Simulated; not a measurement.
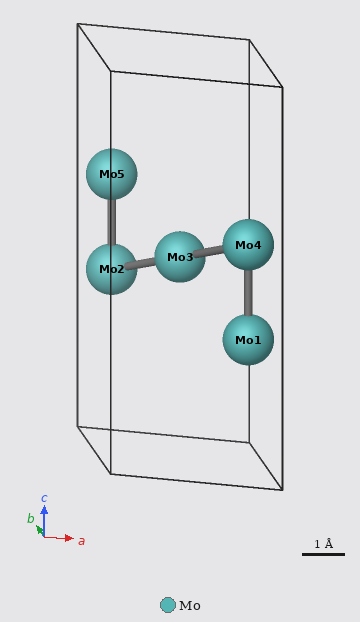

Fig. 1: The structure (ball-and-stick view of the cell of the calculation, with the vacuum cut short, seen slightly off an axis; atoms are numbered from 1 in the order of the input). Near neighbours in the crystal (not all of them lie inside the picture): Mo has 4 Mo at 2.37 to 2.64 Å; Mo has 7 Mo at 2.37 to 2.67 Å; Mo has 6 Mo at 2.67 Å.

Single-point calculation, with input and output: Mo

- system: Mo (slab, 5 atoms in the cell)
- method: DFT, LDA, all-electron LAPW, no spin polarisation

The run did not end well. Figures and captions count atoms from 1; the log counts them from 0 in places.

Output:
```
LAPW: plane waves up to 9.348 Å⁻¹, error target 1.0e-3 eV per atom; small_component_spin mean_spin; Mo in spheres of 1.187 Å, 32 of its electrons in bands, Dirac shells [] (how accurate: hamiltonian.pseudopotentials.lapw.basis_error, Limitations)
Engine: dft, x86_64-unknown-linux-gnu
Pseudopotentials: kind: all_electron
Pseudopotential: Mo, LAPW, valence charge 32, lapw/all_electron/scalar/gaussian/Mo, Koelling and Harmon's equation, gaussian nucleus
Functional definition: SPW92
  exchange = slater_x
  correlation = pw_c
Crystal: 5 atoms, lattice volume = 202.540 Å³
Basis set: ecut = 332.9344682960516 eV, 2819 PW (Γ), exchange–correlation at level 2
Bands: 96, of which v1, the nominal top of the filled ones, is band 80 counted from 1 (79 counted from 0)
Symmetry: 6 space group operations
k-points: 12 of 81 (time reversal used)
Non-local potential: Mo, projectors of the file, none
Initial density: superposition of atomic densities (neutral atoms: chi_scale 0, normalization atom)
Initial wavefunctions: plane waves of lowest kinetic energy (no species holds an atomic orbital)
Functional: x = slater, c = lda
iter 1 solved again at ethr=1.25e-2 eV; its pass at ethr=1.00e-1 eV (dr2=2.00e1 eV) is discarded
SCF iter   1: F=—  HF=-550322.099023 eV  |F-HF|=—  |Δ(HF+E_count)|=         —  Δρ=5.30e-2  dr2=2.00e1  ethr=1.25e-2  p=-0.000 e·Å  D=-3.95e-10 V/Å  ΔV_dip=0.00 eV  dr2_dipole=2.67e-12  V_vac-E_F(+/−)=6.00/6.01 eV  ⟨swp⟩=2.0  Hψ=7076  notcnv=0
efield: sawtooth ramp at fractional position 0.9500 (placed from the atoms, in the widest stretch of the axis that holds none; the zero of the levels goes with the place), width 0.1000; the density the first Hamiltonian is built on has a dipole p = -0.000 e·Å; the dipole correction subtracts the counter field D = -3.97e-10 V/Å, which shifts the + side's vacuum level by +0.00 eV against the − side's; the planar-averaged density in the ramp window peaks in size at 1.2e-3 e/Å³
preconditioner: auto → LDOS  [metal: Δε(μ)=0.065 eV  Ē_g=5.878 eV  σ=0.100 eV  W_gap=0.16  n_scr=52 (ndim 8)  ℏωp=14.3 eV  f_vac=0.541  D(μ)=5.00/eV (n_scr^D=38)  β→1.0]
SCF iter   2: F=—  HF=-550318.942169 eV  |F-HF|=—  |Δ(HF+E_count)|=    3.16e0  Δρ=3.98e-2  dr2=1.06e1  ethr=1.25e-2  p=-0.000 e·Å  D=-1.61e-7 V/Å  ΔV_dip=0.00 eV  dr2_dipole=2.68e-12  V_vac-E_F(+/−)=4.03/4.03 eV  ⟨swp⟩=3.0  Hψ=3449  notcnv=0
SCF iter   3: F=—  HF=-550317.209296 eV  |F-HF|=—  |Δ(HF+E_count)|=    1.73e0  Δρ=1.55e-2  dr2=1.66e0  ethr=6.64e-3  p=-0.000 e·Å  D=-7.60e-8 V/Å  ΔV_dip=0.00 eV  dr2_dipole=3.95e-13  V_vac-E_F(+/−)=4.53/4.53 eV  ⟨swp⟩=3.0  Hψ=3511  notcnv=0
WARN: efield: at this solve's end the planar-averaged density reaches 5.51e-4 e/Å³ inside the ramp window [0.8672, 0.1328] (bound 1e-5 e/Å³); the window's nearer edge stands 2.90 Å from this solve's nearest atom along the axis. Its work functions, free energy, forces, stress, dipole, levels and responses can be off, and this figure does not tell by how much. The cell may have no vacuum along `efield.axis`. A short vacuum, a low `basis.ecutwfc` or `basis.ecutrho_ratio` and negative occupations (`scf.occupations.method`) can put density there. See the manual's quickstart, § The vacuum guard
Error: did not converge after 3 iterations: dr2 = 1.66e0 (threshold 1.00e-7), under the density mixer `msr1`, which `scf.mixing.algorithm: auto` chose by the deck's other keys (type `scf.mixing.algorithm: msr1` to keep it); raise `scf.max_iter`, which need not help a stalled SCF, or adjust the mixing (`scf.mixing`) or, under a smearing, its width (`scf.occupations.width`, in either direction: another width is another result); this SCF holds its density and magnetisation to the symmetry operations that it keeps, and cannot end on a state that breaks one of them: if the state sought breaks one, re-run with `crystal.symmetry.detect: false`, without `crystal.symmetry.time_reversal: true`, on a non-collinear deck whose state breaks time reversal, with `crystal.symmetry.time_reversal: false` beside it (there exact exchange or a DFT+U term alone can polarise the run; a magnetic state wants starting moments), where the deck allows it (that run may end on another state, and need not converge either) — the other mixer that `auto` picks from is left to try (`scf.mixing.algorithm: broyden`); it can need more iterations, either can converge an SCF that the other leaves open, and the two can end on different states; the input reference at `scf.mixing.algorithm` says more, and from which start to try it
```

This output came from the following input.

The input:
```yaml
crystal:
  lattice:
    - [4.4006566667, 0.0, 0.0]
    - [-2.2003283334, 3.8110804667, 0.0]
    - [0.0, 0.0, 12.0766]
  atoms:
    - { symbol: Mo, position: [0.8333333333, 0.1666666667, 0.3726202208] }
    - { symbol: Mo, position: [0.1666666667, 0.8333333333, 0.4308304332] }
    - { symbol: Mo, position: [0.5, 0.5, 0.4999999108] }
    - { symbol: Mo, position: [0.8333333333, 0.1666666667, 0.5691695743] }
    - { symbol: Mo, position: [0.1666666667, 0.8333333333, 0.6273797792] }
kpoints:
  mp_grid: { grid: [9, 9, 1] }
scf:
  occupations: { method: fermi_dirac, width: 0.1 }
  max_iter: 3
hamiltonian:
  xc: lda
  pseudopotentials: { kind: all_electron, lapw: { basis_error: 0.001 } }
output:
  forces: true
  stress: true
  eigenvalues: true
efield:
  axis: 3
  amplitude: 0
  dipole_correction: true
```

Run as:
```bash
dft run input.yaml --threads 2 --pin off --max-ram 4096MiB --backend cpu --events-out ev --progress --plain --runs-dir out
```

Outcome:

```csv
quantity,value
outcome,not converged
hardware,"2 threads of Intel Xeon @ 2.90GHz (Ice Lake), 64 GiB of memory available, shared host"
wall time,25 s (CPU time 49 s)
peak memory,0.77 GiB
```

The input was spoiled on purpose: too few SCF iterations. The cap is below what the field needs. The run did not converge: “did not converge after 3 iterations: dr2 = 1.66e0 (threshold 1.00e-7), under the density mixer `msr1`, which `scf.mixing.algorithm: auto` chose by the deck's other keys (type `scf.mixing.algorithm: msr1` to keep it) …” Its last values are not results. The program warns: the density in the vacuum is higher than it should be, so vacuum levels may be off.
